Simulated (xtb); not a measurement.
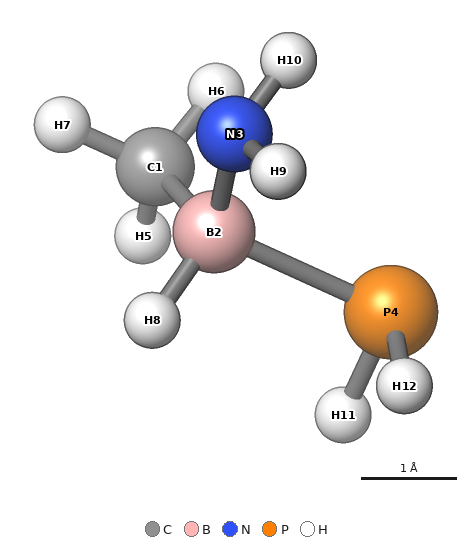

The structure (ball-and-stick view, seen at a tilt; atoms are numbered from 1 in the order of the input). Bond lengths as drawn: B–C 1.63 Å, B–H 1.21 Å, B–N 1.52 Å, B–P 2.12 Å, C–H 1.09 Å, H–N 1.01 Å and H–P 1.38 Å.

## Frequency calculation of CH₈BNP (charge −1) (part 1 of 2)

System: CH₈BNP, charge −1.
Method: GFN2-xTB (xtb 6.7.1 later snapshot).

The geometry was optimised with GFN2-xTB.

### Input (coord)
```
$coord
     -1.988350931070      2.022441590358      0.010299007379  c
      0.356194477231      0.135776822054      0.675766062166  b
      2.858286352541      1.243118536563     -0.178409043426  n
     -0.324919509868     -3.287651025318     -1.281309901541  p
     -3.805984004041      1.218854453122      0.569374481350  h
     -2.106458813859      2.438956125487     -2.007758418370  h
     -1.787435249500      3.827224525682      0.992597544221  h
      0.449187899824     -0.465231674622      2.877504867229  h
      4.316947050879      0.026588446573      0.079217319144  h
      2.839067837854      1.703739279440     -2.038485365156  h
     -2.240308115266     -4.161365899038      0.261122355901  h
      1.433754108015     -4.702451180303      0.040062193842  h
$end
```

### File xcontrol
```
$hess
   sccacc=0.3
$end
```

Hardware: 1 thread of Arm Neoverse V1, 24 GiB of memory available, shared host.

Command:
```bash
xtb coord -I xcontrol --chrg -1 --gfn 2 --hess | tee run.log
```

### What the program printed
```
* xtb version 6.7.1
   ID    Z sym.   atoms
    1    6 c      1
    2    5 b      2
    3    7 n      3
    4   15 p      4
    5    1 h      5-12

           -------------------------------------------------
          |                Calculation Setup                |
           -------------------------------------------------

          program call               : xtb coord -I xcontrol --chrg -1 --gfn 2 --hess
          coordinate file            : coord
          omp threads                :                     1

           -------------------------------------------------
          |                 G F N 2 - x T B                 |
           -------------------------------------------------

      * Hamiltonian:
        H0-scaling (s, p, d)           1.850000    2.230000    2.230000
        zeta-weighting                 0.500000
      * Dispersion:
        s8                             2.700000
        a1                             0.520000
        a2                             5.000000
        s9                             5.000000
      * Repulsion:
        kExp                           1.500000    1.000000
        rExp                           1.000000
      * Coulomb:
        alpha                          2.000000
        third order                    shell-resolved
        anisotropic                    true
        a3                             3.000000
        a5                             4.000000
        cn-shift                       1.200000
        cn-exp                         4.000000
        max-rad                        5.000000

          ...................................................
          :                      SETUP                      :
          :.................................................:
          :  # basis functions                  30          :
          :  # atomic orbitals                  29          :
          :  # shells                           17          :
          :  # electrons                        26          :
          :  max. iterations                   250          :
          :  Hamiltonian                  GFN2-xTB          :
          :  restarted?                      false          :
          :  GBSA solvation                  false          :
          :  PC potential                    false          :
          :  electronic temp.          300.0000000     K    :
          :  accuracy                    1.0000000          :
          :  -> integral cutoff          0.2500000E+02      :
          :  -> integral neglect         0.1000000E-07      :
          :  -> SCF convergence          0.1000000E-05 Eh   :
          :  -> wf. convergence          0.1000000E-03 e    :
          :  Broyden damping             0.4000000          :
          :  net charge                         -1          :
          :  unpaired electrons                  0          :
          ...................................................

 iter      E             dE          RMSdq      gap      omega  full diag
   1    -12.8769108 -0.128769E+02  0.774E+00    2.18       0.0  T
   2    -13.1461715 -0.269261E+00  0.533E+00    3.79       1.0  T
   3    -13.2070344 -0.608628E-01  0.261E+00    3.74       1.0  T
   4    -13.2052109  0.182342E-02  0.161E+00    3.88       1.0  T
   5    -13.2231053 -0.178943E-01  0.301E-01    3.78       1.0  T
   6    -13.2231138 -0.849940E-05  0.126E-01    3.80       1.0  T
   7    -13.2231167 -0.296685E-05  0.676E-02    3.81       1.0  T
   8    -13.2231380 -0.212729E-04  0.680E-03    3.81       4.2  T
   9    -13.2231383 -0.260127E-06  0.408E-03    3.81       7.1  T
  10    -13.2231383 -0.732069E-07  0.931E-04    3.81      31.0  T
  11    -13.2231383 -0.185114E-08  0.556E-04    3.81      51.9  T

   *** convergence criteria satisfied after 11 iterations ***

         #    Occupation            Energy/Eh            Energy/eV
      -------------------------------------------------------------
         1        2.0000           -0.4406001             -11.9893
       ...           ...                  ...                  ...
         7        2.0000           -0.2793363              -7.6011
         8        2.0000           -0.2661592              -7.2426
         9        2.0000           -0.2382747              -6.4838
        10        2.0000           -0.2270556              -6.1785
        11        2.0000           -0.1975818              -5.3765
        12        2.0000           -0.1894434              -5.1550
        13        2.0000           -0.1456917              -3.9645 (HOMO)
        14                         -0.0057993              -0.1578 (LUMO)
        15                          0.0418364               1.1384
        16                          0.1499529               4.0804
        17                          0.1764030               4.8002
        18                          0.1884315               5.1275
       ...                                ...                  ...
        29                          1.1497818              31.2872
      -------------------------------------------------------------
                  HL-Gap            0.1398924 Eh            3.8067 eV
             Fermi-level           -0.0757455 Eh           -2.0611 eV

 SCC (total)                   0 d,  0 h,  0 min,  0.005 sec
 SCC setup                      ...        0 min,  0.000 sec (  1.546%)
 Dispersion                     ...        0 min,  0.000 sec (  1.101%)
 classical contributions        ...        0 min,  0.000 sec (  0.207%)
 integral evaluation            ...        0 min,  0.001 sec ( 13.168%)
 iterations                     ...        0 min,  0.003 sec ( 56.228%)
 molecular gradient             ...        0 min,  0.001 sec ( 26.155%)
 printout                       ...        0 min,  0.000 sec (  1.341%)

         :::::::::::::::::::::::::::::::::::::::::::::::::::::
         ::                     SUMMARY                     ::
         :::::::::::::::::::::::::::::::::::::::::::::::::::::
         :: total energy             -13.089985387525 Eh    ::
         :: gradient norm              0.000145475447 Eh/a0 ::
         :: HOMO-LUMO gap              3.806665124743 eV    ::
         ::.................................................::
         :: SCC energy               -13.223128623500 Eh    ::
         :: -> isotropic ES            0.152278113865 Eh    ::
         :: -> anisotropic ES          0.009752660248 Eh    ::
         :: -> anisotropic XC          0.007781006788 Eh    ::
         :: -> dispersion             -0.008009499412 Eh    ::
         :: repulsion energy           0.133143235975 Eh    ::
         :: add. restraining           0.000000000000 Eh    ::
         :: total charge              -1.000000000000 e     ::
         :::::::::::::::::::::::::::::::::::::::::::::::::::::

           -------------------------------------------------
          |                Numerical Hessian                |
           -------------------------------------------------
step length          :   0.00500
SCC accuracy         :   0.30000
Hessian scale factor :   1.00000
frozen atoms in %    :   0.00000    0
RMS gradient         :   0.00014
estimated CPU  time      0.00 min

writing file <hessian>, containing the non-mass-weighted Hessian matrix in atomic units (Eₕ/Bohr²).

 projected vibrational frequencies (cm⁻¹)
eigval :       -0.00    -0.00    -0.00     0.00     0.00     0.00
eigval :      134.54   151.92   200.61   228.93   288.19   344.34
eigval :      406.53   593.98   612.77   722.98   774.63   819.95
eigval :      853.79   963.86   998.81  1050.50  1147.46  1191.79
eigval :     1377.10  1536.70  1538.34  1603.57  2210.09  2257.38
eigval :     2351.83  2949.91  2954.08  2974.86  3384.26  3402.33
           -------------------------------------------------
          |                Property Printout                |
           -------------------------------------------------

    * Orbital Energies and Occupations

         #    Occupation            Energy/Eh            Energy/eV
      -------------------------------------------------------------
         1        2.0000           -0.4405982             -11.9893
         2        2.0000           -0.3892716             -10.5926
         3        2.0000           -0.3849103             -10.4739
         4        2.0000           -0.3121561              -8.4942
         5        2.0000           -0.2986954              -8.1279
         6        2.0000           -0.2805370              -7.6338
         7        2.0000           -0.2793355              -7.6011
         8        2.0000           -0.2661576              -7.2425
         9        2.0000           -0.2382725              -6.4837
        10        2.0000           -0.2270514              -6.1784
        11        2.0000           -0.1975775              -5.3764
        12        2.0000           -0.1894405              -5.1549
        13        2.0000           -0.1456892              -3.9644 (HOMO)
        14                         -0.0057973              -0.1578 (LUMO)
        15                          0.0418412               1.1386
        16                          0.1499554               4.0805
        17                          0.1764050               4.8002
        18                          0.1884336               5.1275
        19                          0.2726750               7.4199
        20                          0.3059592               8.3256
        21                          0.3574058               9.7255
        22                          0.3626622               9.8685
        23                          0.3797414              10.3333
        24                          0.4090244              11.1301
       ...                                ...                  ...
        29                          1.1497837              31.2872
      -------------------------------------------------------------
                  HL-Gap            0.1398919 Eh            3.8067 eV
             Fermi-level           -0.0757433 Eh           -2.0611 eV

     #   Z          covCN         q      C6AA      α(0)
     1   6          3.671    -0.154    23.755     6.986
     2   5          3.553     0.283    17.356     6.882
     3   7          2.560    -0.447    31.734     8.366
     4  15          2.874    -0.561   188.052    24.642
     5   1          0.924    -0.033     3.698     3.007
     6   1          0.924    -0.029     3.608     2.970
     7   1          0.924    -0.033     3.692     3.005
     8   1          0.922    -0.215    12.051     5.429
     9   1          0.860     0.086     1.933     2.178
    10   1          0.860     0.091     1.884     2.150
    11   1          0.977     0.007     2.924     2.672
    12   1          0.977     0.004     2.980     2.697

 Mol. C6AA /au·bohr⁶  :       1904.682545
 Mol. C8AA /au·bohr⁸  :      54617.816021
 Mol. α(0) /au        :         70.985411

Wiberg/Mayer (AO) data.
largest (>0.10) Wiberg bond orders for each atom

 ---------------------------------------------------------------------------
     #   Z sym  total        # sym  WBO       # sym  WBO       # sym  WBO
```

Run time: the xtb run behind this (12 atoms in its input) took 0.25 s of wall time on one thread of Arm Neoverse V1. The machine was shared with other jobs, which can slow a run.
